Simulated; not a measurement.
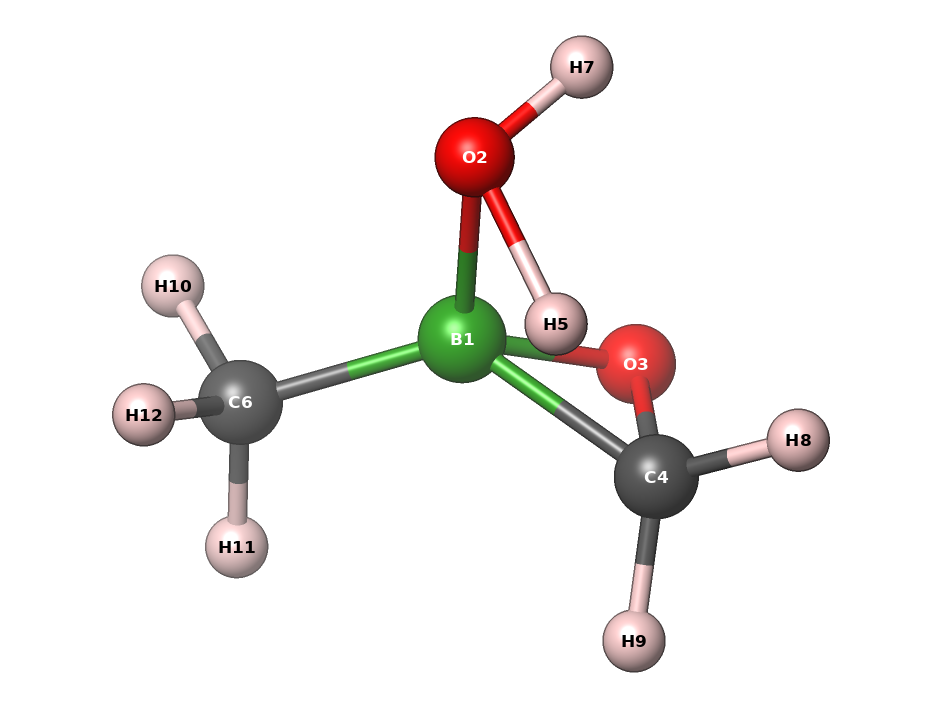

(Drawn from a calculation with the program.)

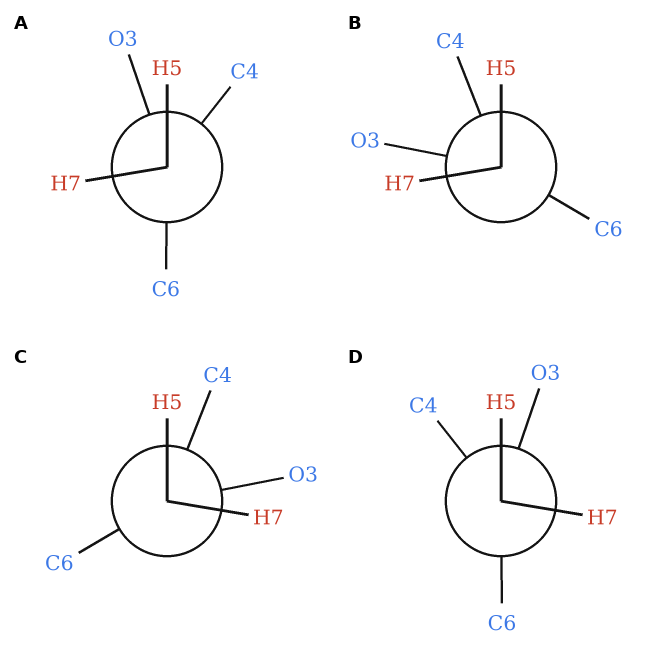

Distant atoms are faded towards the background colour. Bonds that would overlap in a projection are set slightly apart. Geometry: start.

Which Newman projection shows the view along O2–B1, with O2 in front?

Answer. B. The torsion angle H5–O2–B1–O3 is −79°, synclinal (gauche).

Time and hardware: the PBE0-D4/def2-SVP run behind this (12 atoms in its input) took 58 s of wall time on 4 threads of Arm Neoverse V2. The host was shared, so the time is rough. The program was a development build.
